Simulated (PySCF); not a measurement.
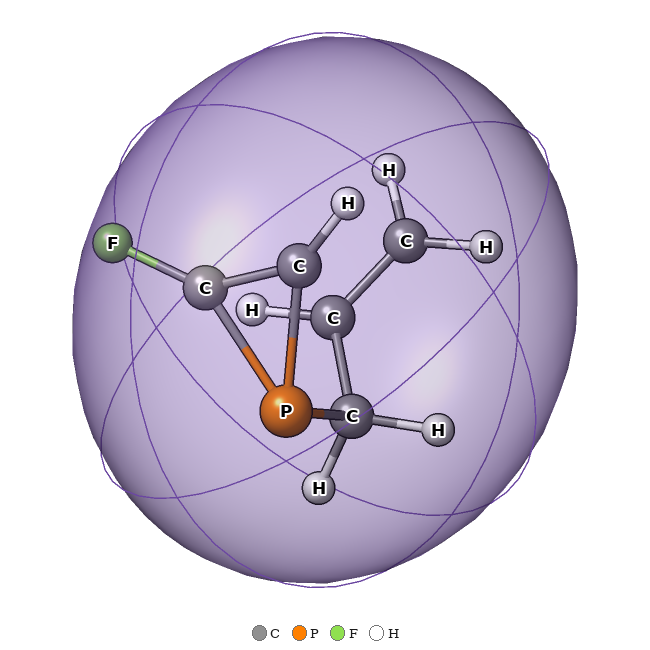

The ellipsoid shows the static dipole polarisability: its half-axes are proportional to the principal values. The computed structure is the end point of a GFN2-xTB optimisation. No frequency run is at hand to confirm it as a minimum. Level of theory: B3LYP/def2-SVPD (PySCF 2.14.0).

### Give the principal values, the mean and the anisotropy.

Principal values 72.7, 82.9, 93.0 bohr³; mean 82.9 bohr³ (12.28 Å³); anisotropy 17.5 bohr³, so the longest axis is 1.28 times the shortest.

The geometry is semi-empirical. Around P such bond lengths and angles can be off by a tenth of an ångström or more and by several degrees, and values that hang on the shape move with them.

The TDDFT B3LYP/def2-SVPD run behind this (13 atoms in its input) took 95 s (wall time) on one thread (processor not recorded).
